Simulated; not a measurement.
# SnH$_{4}$: frequency calculation

System: SnH$_{4}$, SMILES [SnH4].
Method: PBE/def2-SVP, RKS, core potentials def2-SVP.

The geometry was optimised with PBE/def2-SVP. Figures and captions count atoms from 1; the log counts them from 0 in places.

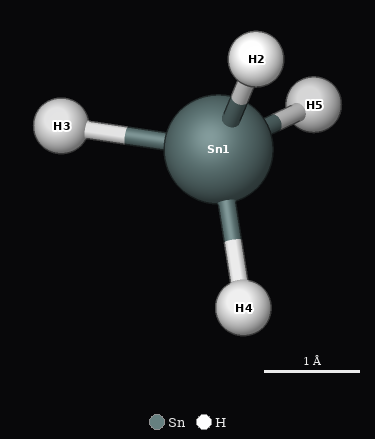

**Figure 1.** The input geometry (ball-and-stick view, seen at an oblique angle; atoms are numbered from 1 in the order of the input). Sticks mark near contacts.

The input
```yaml
crystal:
  periodic: [false, false, false]
  atoms:
    - symbol: Sn
      position_ang: [0.000001, -0.000004, -0.000000]
    - symbol: H
      position_ang: [0.833913, -0.864040, 1.238180]
    - symbol: H
      position_ang: [-1.582914, 0.408391, 0.550139]
    - symbol: H
      position_ang: [-0.118062, -0.986598, -1.409877]
    - symbol: H
      position_ang: [0.867061, 1.442231, -0.378452]
basis:
  gaussian:
    orbitals: def2-SVP
hamiltonian:
  xc: {name: PBE}
phonons:
  temperatures:
    t_min: 298.15
    t_max: 298.15
    t_step: 1
```

Hardware: 1 thread of Arm Neoverse V1, 24 GiB of memory available, shared host.

Run as:
```bash
dft run run.yaml --threads 1 --pin off --max-ram 3480MiB --events-out events.jsonl --progress --plain --runs-dir runs
```

The program's output
```
Functional definition: PBE
  name "PBE"
  parameter kappa = 0.804
  parameter beta = 0.06672455060314922
  exchange = pbe_x(kappa = kappa, mu = beta*pi^2/3)
  correlation = pbe_c(beta = beta)
523 factors; their error is unknown
mean field evaluation 1: about -5894.3408 eV, gradient 1.3e1 eV
mean field evaluation 2: about -5894.7604 eV, gradient 7.8e0 eV
mean field evaluation 4: about -5894.9565 eV, gradient 1.1e-1 eV
mean field evaluation 8: about -5894.9518 eV, gradient 5.2e-2 eV
mean field -5894.95183963 eV, -216.6354843646 hartree, gradient 1.4e-5 eV, S^2 0.000000; 0 other end points of the search recorded, 0 dependent functions left out
the calculation of the forces begins
reference -5894.95187604 eV, -216.6354857027 hartree; 13, 13 occupied and 33, 33 virtual orbitals, 523 factors
these checks for a lower state are left out or cut short: stability, starts, cluster_reference, orbital_swaps, neighbouring_geometries, increment
523 factors; their error is unknown
mean field evaluation 16: about -5894.9518 eV, gradient 1.8e-1 eV
mean field -5894.95177877 eV, -216.6354821278 hartree, gradient 1.2e-6 eV, S^2 0.000000; 0 other end points of the search recorded, 0 dependent functions left out
the calculation of the forces begins
reference -5894.95181518 eV, -216.6354834659 hartree; 13, 13 occupied and 33, 33 virtual orbitals, 523 factors
these checks for a lower state are left out or cut short: stability, starts, cluster_reference, orbital_swaps, neighbouring_geometries, increment
523 factors; their error is unknown
mean field -5894.95177870 eV, -216.6354821253 hartree, gradient 1.2e-6 eV, S^2 0.000000; 0 other end points of the search recorded, 0 dependent functions left out
the calculation of the forces begins
reference -5894.95181511 eV, -216.6354834635 hartree; 13, 13 occupied and 33, 33 virtual orbitals, 523 factors
these checks for a lower state are left out or cut short: stability, starts, cluster_reference, orbital_swaps, neighbouring_geometries, increment
523 factors; their error is unknown
mean field evaluation 32: about -5894.9518 eV, gradient 1.3e-6 eV
mean field -5894.95177862 eV, -216.6354821224 hartree, gradient 1.3e-6 eV, S^2 0.000000; 0 other end points of the search recorded, 0 dependent functions left out
the calculation of the forces begins
reference -5894.95181503 eV, -216.6354834605 hartree; 13, 13 occupied and 33, 33 virtual orbitals, 523 factors
these checks for a lower state are left out or cut short: stability, starts, cluster_reference, orbital_swaps, neighbouring_geometries, increment
523 factors; their error is unknown
mean field -5894.95177884 eV, -216.6354821307 hartree, gradient 1.1e-6 eV, S^2 0.000000; 0 other end points of the search recorded, 0 dependent functions left out
the calculation of the forces begins
reference -5894.95181526 eV, -216.6354834688 hartree; 13, 13 occupied and 33, 33 virtual orbitals, 523 factors
these checks for a lower state are left out or cut short: stability, starts, cluster_reference, orbital_swaps, neighbouring_geometries, increment
523 factors; their error is unknown
mean field -5894.95182762 eV, -216.6354839231 hartree, gradient 2.3e-6 eV, S^2 0.000000; 0 other end points of the search recorded, 0 dependent functions left out
the calculation of the forces begins
reference -5894.95186403 eV, -216.6354852613 hartree; 13, 13 occupied and 33, 33 virtual orbitals, 523 factors
these checks for a lower state are left out or cut short: stability, starts, cluster_reference, orbital_swaps, neighbouring_geometries, increment
523 factors; their error is unknown
mean field -5894.95182755 eV, -216.6354839206 hartree, gradient 1.4e-6 eV, S^2 0.000000; 0 other end points of the search recorded, 0 dependent functions left out
the calculation of the forces begins
reference -5894.95186396 eV, -216.6354852587 hartree; 13, 13 occupied and 33, 33 virtual orbitals, 523 factors
these checks for a lower state are left out or cut short: stability, starts, cluster_reference, orbital_swaps, neighbouring_geometries, increment
523 factors; their error is unknown
mean field -5894.95182689 eV, -216.6354838965 hartree, gradient 1.5e-6 eV, S^2 0.000000; 0 other end points of the search recorded, 0 dependent functions left out
the calculation of the forces begins
reference -5894.95186331 eV, -216.6354852346 hartree; 13, 13 occupied and 33, 33 virtual orbitals, 523 factors
these checks for a lower state are left out or cut short: stability, starts, cluster_reference, orbital_swaps, neighbouring_geometries, increment
523 factors; their error is unknown
mean field -5894.95182700 eV, -216.6354839005 hartree, gradient 2.3e-6 eV, S^2 0.000000; 0 other end points of the search recorded, 0 dependent functions left out
the calculation of the forces begins
reference -5894.95186342 eV, -216.6354852387 hartree; 13, 13 occupied and 33, 33 virtual orbitals, 523 factors
these checks for a lower state are left out or cut short: stability, starts, cluster_reference, orbital_swaps, neighbouring_geometries, increment
523 factors; their error is unknown
mean field evaluation 64: about -5894.9518 eV, gradient 1.0e-1 eV
mean field -5894.95181731 eV, -216.6354835444 hartree, gradient 6.2e-7 eV, S^2 0.000000; 0 other end points of the search recorded, 0 dependent functions left out
the calculation of the forces begins
reference -5894.95185373 eV, -216.6354848826 hartree; 13, 13 occupied and 33, 33 virtual orbitals, 523 factors
these checks for a lower state are left out or cut short: stability, starts, cluster_reference, orbital_swaps, neighbouring_geometries, increment
523 factors; their error is unknown
mean field -5894.95181705 eV, -216.6354835346 hartree, gradient 1.7e-6 eV, S^2 0.000000; 0 other end points of the search recorded, 0 dependent functions left out
the calculation of the forces begins
reference -5894.95185346 eV, -216.6354848727 hartree; 13, 13 occupied and 33, 33 virtual orbitals, 523 factors
these checks for a lower state are left out or cut short: stability, starts, cluster_reference, orbital_swaps, neighbouring_geometries, increment
523 factors; their error is unknown
mean field -5894.95180492 eV, -216.6354830890 hartree, gradient 2.3e-6 eV, S^2 0.000000; 0 other end points of the search recorded, 0 dependent functions left out
the calculation of the forces begins
reference -5894.95184133 eV, -216.6354844270 hartree; 13, 13 occupied and 33, 33 virtual orbitals, 523 factors
these checks for a lower state are left out or cut short: stability, starts, cluster_reference, orbital_swaps, neighbouring_geometries, increment
523 factors; their error is unknown
mean field -5894.95180528 eV, -216.6354831022 hartree, gradient 6.3e-7 eV, S^2 0.000000; 0 other end points of the search recorded, 0 dependent functions left out
the calculation of the forces begins
reference -5894.95184170 eV, -216.6354844405 hartree; 13, 13 occupied and 33, 33 virtual orbitals, 523 factors
these checks for a lower state are left out or cut short: stability, starts, cluster_reference, orbital_swaps, neighbouring_geometries, increment
523 factors; their error is unknown
mean field -5894.95183416 eV, -216.6354841636 hartree, gradient 1.4e-6 eV, S^2 0.000000; 0 other end points of the search recorded, 0 dependent functions left out
the calculation of the forces begins
reference -5894.95187058 eV, -216.6354855018 hartree; 13, 13 occupied and 33, 33 virtual orbitals, 523 factors
these checks for a lower state are left out or cut short: stability, starts, cluster_reference, orbital_swaps, neighbouring_geometries, increment
523 factors; their error is unknown
mean field evaluation 96: about -5894.9518 eV, gradient 3.2e-5 eV
mean field -5894.95183414 eV, -216.6354841627 hartree, gradient 1.2e-6 eV, S^2 0.000000; 0 other end points of the search recorded, 0 dependent functions left out
the calculation of the forces begins
reference -5894.95187055 eV, -216.6354855008 hartree; 13, 13 occupied and 33, 33 virtual orbitals, 523 factors
these checks for a lower state are left out or cut short: stability, starts, cluster_reference, orbital_swaps, neighbouring_geometries, increment
523 factors; their error is unknown
mean field -5894.95183253 eV, -216.6354841034 hartree, gradient 1.7e-6 eV, S^2 0.000000; 0 other end points of the search recorded, 0 dependent functions left out
the calculation of the forces begins
reference -5894.95186894 eV, -216.6354854416 hartree; 13, 13 occupied and 33, 33 virtual orbitals, 523 factors
these checks for a lower state are left out or cut short: stability, starts, cluster_reference, orbital_swaps, neighbouring_geometries, increment
523 factors; their error is unknown
mean field -5894.95183240 eV, -216.6354840988 hartree, gradient 1.3e-6 eV, S^2 0.000000; 0 other end points of the search recorded, 0 dependent functions left out
the calculation of the forces begins
reference -5894.95186881 eV, -216.6354854369 hartree; 13, 13 occupied and 33, 33 virtual orbitals, 523 factors
Total energy: -5894.95187604 eV, -216.6354857027 hartree
Atom 0 at     0.000001    -0.000004     0.000000 Å, force    -0.000012    -0.000004    -0.000006 eV/Å
Atom 1 at     0.833913    -0.864040     1.238180 Å, force     0.000014    -0.000019     0.000034 eV/Å
Atom 2 at    -1.582914     0.408391     0.550139 Å, force    -0.000033     0.000010     0.000026 eV/Å
Atom 3 at    -0.118062    -0.986598    -1.409877 Å, force     0.000009    -0.000018    -0.000038 eV/Å
Atom 4 at     0.867061     1.442231    -0.378452 Å, force     0.000022     0.000031    -0.000016 eV/Å
Dipole moment:     0.000002     0.000001     0.000001 e Å
Vibrations: 658.79 658.79 658.79 729.15 729.15 1861.99 1879.20 1879.20 1879.20 cm⁻¹, zero-point energy 0.677838 eV
```

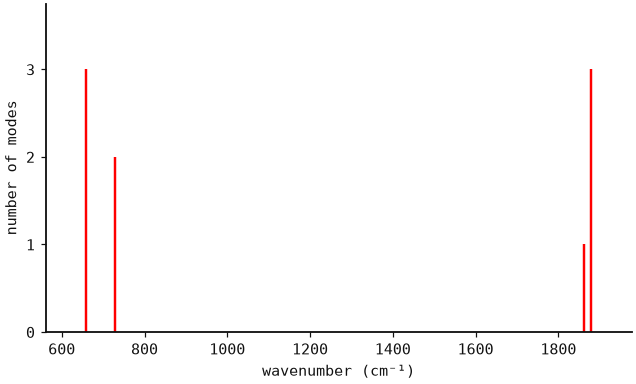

**Figure 2.** Harmonic vibrational wavenumbers from the force constants; neighbouring modes closer than 6 cm⁻¹ are counted in one stick. 9 modes from 659 to 1879 cm⁻¹, none imaginary.

Results in brief

```json
{"quantity": "outcome", "value": "converged"}
{"quantity": "total energy", "value": "−216.635486 hartree"}
{"quantity": "basis functions", "value": "46"}
{"quantity": "largest force", "value": "0.000 eV/Å"}
{"quantity": "zero-point energy", "value": "0.024910 hartree"}
{"quantity": "dipole moment", "value": "0.00 D"}
{"quantity": "wavenumbers, lowest and highest", "value": "659 and 1879 cm⁻¹"}
{"quantity": "wall time", "value": "9.3 s"}
{"quantity": "peak memory", "value": "0.089 GiB"}
```
